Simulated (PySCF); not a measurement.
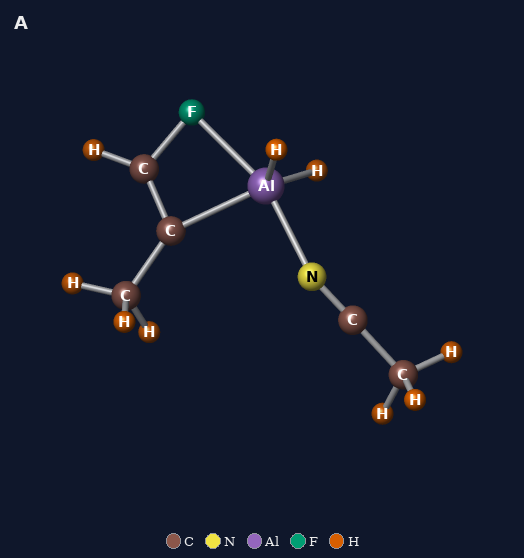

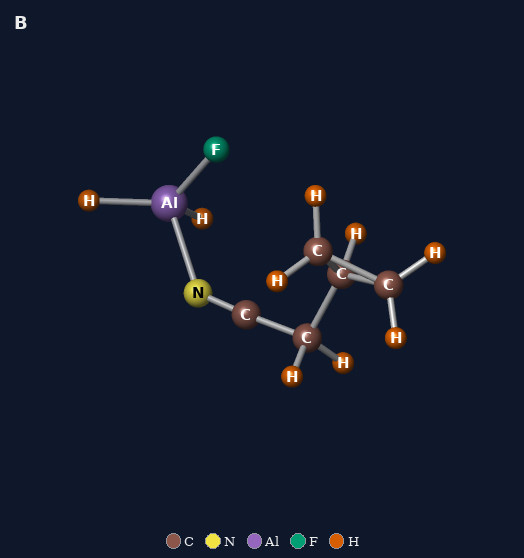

2 stationary structures of one formula. Geometries: GFN2-xTB. Electronic energies: CAM-B3LYP/def2-SVPD (PySCF 2.14.0), without zero-point energy. No frequency run is at hand to confirm each as a minimum. Each is one conformer, not always the lowest.

### Rank them by energy, lowest first.

B is lowest; A lies 54.0 kcal/mol above it.

The geometry is semi-empirical. Around Al such bond lengths and angles can be off by a tenth of an ångström or more and by several degrees, and values that hang on the shape move with them.

Time and hardware: of two timed runs behind this (TDDFT CAM-B3LYP/def2-SVPD), the shorter took 1.9 min of wall time and the longer 2.1 min, on one thread of Arm Neoverse N1. Shared hosts.
